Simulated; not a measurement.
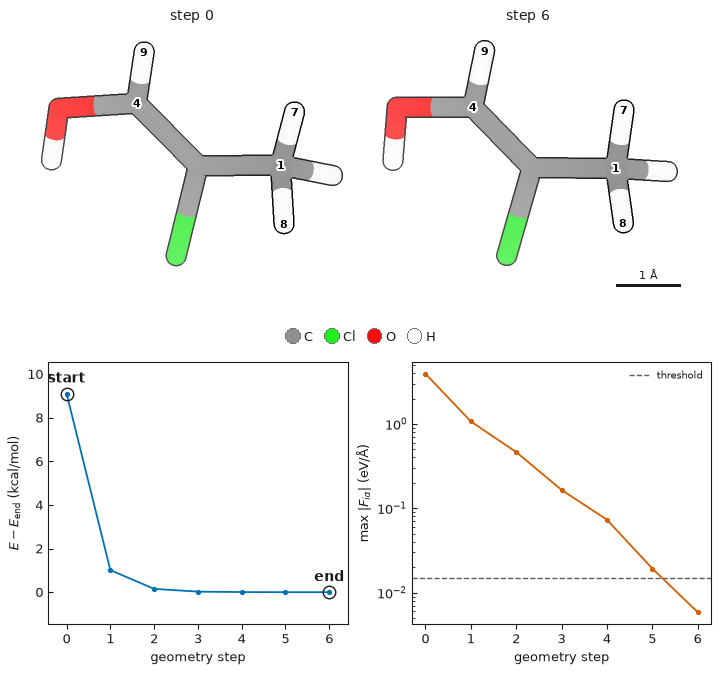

First and last geometry of a relaxation of C$_{3}$H$_{5}$ClO, with the history of the run. Style: stick. Shown at a tilt.

The run was meant to prepare an end point of a later path (torsion) calculation, from a guessed geometry; whether the relaxed structure still is that end point isn't judged here.

The calculation used RKS LDA/6-31G* in the program. Settings: no spin polarisation; force threshold 0.015 eV/Å; at most 40 steps.

Question: Did the run converge, and what did it change?

Answer: It converged. An H atom moves most after the best rigid fit: 0.11 Å. By element the largest moves are H 0.11 Å, Cl 0.09 Å, C 0.06 Å, O 0.06 Å. Among the contacts that change: C–H 1.010 → 1.098 Å, C–C 1.396 → 1.342 Å, C–H 1.056 → 1.106 Å, C–H 1.151 → 1.108 Å. Bond angles that change, for instance: C–C–H 116.9° → 109.6°, C–O–H 112.3° → 106.9°, C–C–H 108.1° → 112.0°. After 6 geometry steps the energy has fallen by 9.11 kcal/mol. Largest force component: 3.9 eV/Å at the start, 0.0059 eV/Å at the end. Cost: 16 s on 1 thread of Arm Neoverse V2 (shared host), peak memory 0.12 GiB.

```
step  E − E(0), kcal/mol  largest force component, eV/Å
   0                0.00                         3.9406
   1               -8.10                         1.0707
   2               -8.96                         0.4639
   3               -9.08                         0.1652
   4               -9.10                         0.0733
   5               -9.11                         0.0193
   6               -9.11                         0.0059
```
